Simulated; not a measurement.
# Atomic motion in the optical modes of WTeS

A single layer of WTeS with a hexagonal cell, 3.4 Å from its lowest to its highest nuclei. The arrows show how the atoms move in three of the vibrations at the zone centre; half a period later all arrows turn round. Modes computed with PBEsol by linear response (a plane-wave cutoff of 420 eV and 9 × 9 × 1 k-points).

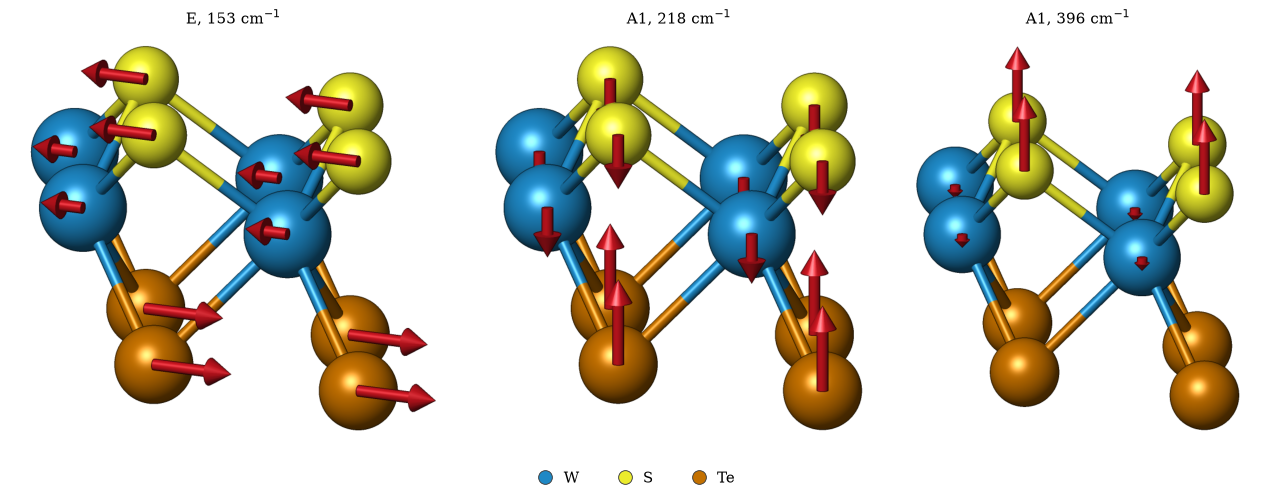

The E mode at 153 cm⁻¹ is twofold, so the motion can also point elsewhere; in it Te has 62 % of the kinetic energy. The A1 mode at 218 cm⁻¹: Te has 63 % of the kinetic energy. The A1 mode at 396 cm⁻¹: the Te atom stays at rest and the W atom and the S atom move.

Measured cost: 32 s on 4 threads of Arm Neoverse V2, shared host (DFPT phonons, PBEsol, TeWS, 3 atoms, k-mesh 9×9×1, cutoff 420 eV).
